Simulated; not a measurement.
# How the atoms of SiTe₂ vibrate

SiTe₂, cubic, space group Fm3̄m (No. 225); a = 6.835 Å. Drawn are two of the zone-centre modes. The arrows give direction and relative size of each atom's displacement. Modes computed with PBEsol by linear response, at the computed lattice constants.

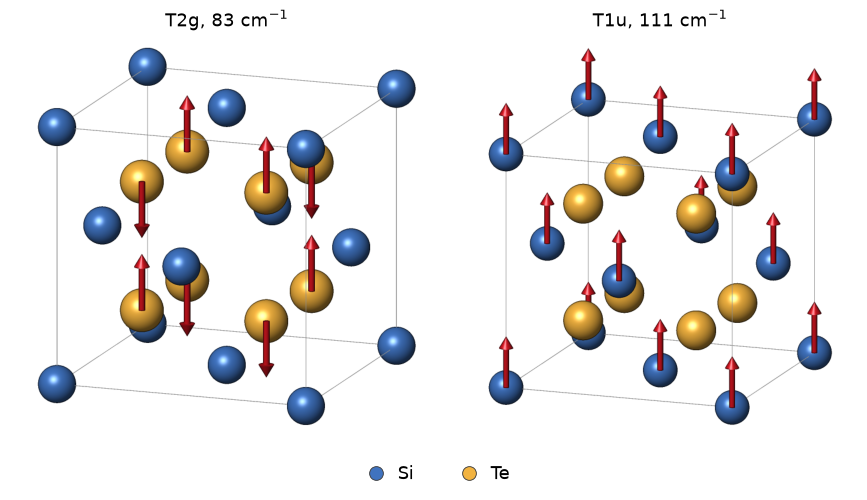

- The T2g mode at 83 cm⁻¹ is threefold, so the motion can also point elsewhere; in it only Te atoms move.
- The T1u mode at 111 cm⁻¹ is threefold, so the motion can also point elsewhere; in it Si has 90 % of the kinetic energy.

Away from the zone centre this structure has imaginary frequencies with PBEsol, so it isn't stable at this level.

The structure was drawn up for calculations; no measured crystal of this kind stands behind it.

Measured cost: 24 s on 4 threads of Arm Neoverse V2, shared host (DFPT phonons, PBEsol, SiTe2, 3 atoms, k-mesh 12×12×12, cutoff 420 eV).
